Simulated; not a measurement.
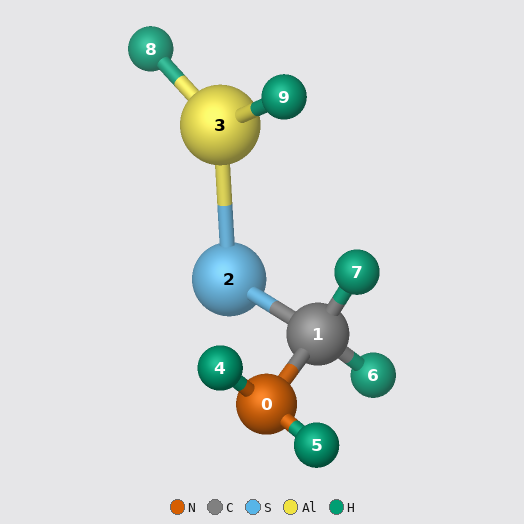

The picture shows the input geometry. Atoms are numbered from 0, in the order of the input.

The calculation was set up as follows.

```yaml
crystal:
  periodic: [false, false, false]
  atoms:
    - {symbol: N, position_ang: [-0.639641, 1.524242, 0.837460]}
    - {symbol: C, position_ang: [-0.122242, 0.187362, 0.965408]}
    - {symbol: S, position_ang: [-1.103806, -0.972010, -0.059794]}
    - {symbol: Al, position_ang: [0.321037, -1.476272, -1.614261]}
    - {symbol: H, position_ang: [-0.442744, 1.907272, -0.078227]}
    - {symbol: H, position_ang: [-0.231856, 2.135482, 1.534317]}
    - {symbol: H, position_ang: [-0.251904, -0.141341, 1.997836]}
    - {symbol: H, position_ang: [0.935592, 0.063110, 0.701285]}
    - {symbol: H, position_ang: [-0.126122, -2.498910, -2.732718]}
    - {symbol: H, position_ang: [1.744787, -0.780133, -1.548407]}
basis:
  gaussian: {orbitals: def2-SVP}
hamiltonian: {xc: {name: BLYP}, dispersion: d4}
md: {timestep: 1 fs, n_steps: 20, ensemble: nvt_langevin, temperature: 300, initial_velocities: maxwell_boltzmann, friction: 0.01, seed: 89}
```

It was started with:

```sh
dft run in.yaml --threads 2 --pin off --events-out ev --progress --plain --max-ram 4352MiB
```

What the program printed (its end):

```
mean field -20048.30748824 eV, -736.7617109618 hartree, gradient 2.7e-5 eV, S^2 0.000000; 1 other end points of the search recorded, 0 dependent functions left out
the calculation of the forces begins
reference -20048.30785156 eV, -736.7617243137 hartree; 24, 24 occupied and 70, 70 virtual orbitals, 1076 factors
md step    20: t =    20.00 fs  T =   170.1 K  F+E_penalty+E_count = -20048.73990892 eV  E_kin = 0.219883 eV  (30 SCF iters, 3 dispersion substeps)
Total energy: -20048.74027224 eV, -736.7776154805 hartree
Atom 0 at    -0.668709     1.594588     0.896125 Å, force    -0.297012    -2.168937    -0.470562 eV/Å
Atom 1 at    -0.152525     0.227270     1.034119 Å, force    -1.433934    -0.218274     0.704865 eV/Å
Atom 2 at    -1.139246    -1.055930    -0.076857 Å, force     1.233207     0.416183    -0.449628 eV/Å
Atom 3 at     0.415655    -1.475171    -1.700906 Å, force    -0.762326     0.519610     0.844999 eV/Å
Atom 4 at    -0.298045     1.998551     0.039167 Å, force     0.170202     0.509315    -0.019790 eV/Å
Atom 5 at    -0.510547     2.138262     1.723680 Å, force     0.269376     0.709557     0.629780 eV/Å
Atom 6 at    -0.316149    -0.242705     2.055492 Å, force    -0.031416     0.856275    -0.588989 eV/Å
Atom 7 at     0.905676     0.126291     0.829219 Å, force     0.890569    -0.274895    -0.458298 eV/Å
Atom 8 at    -0.116649    -2.404349    -2.846048 Å, force     0.048236    -0.230642    -0.221099 eV/Å
Atom 9 at     1.817650    -0.698592    -1.653312 Å, force    -0.086902    -0.118192     0.028722 eV/Å
Dipole moment:     0.432222     0.296661     0.205748 e Å
```

The calculation finished and met its thresholds.

Time and hardware: the run behind this (10 atoms in its input) took 33 s of wall time on 2 threads of Intel Xeon 6975P-C. The host was shared, so the time is rough. The program was a development build.
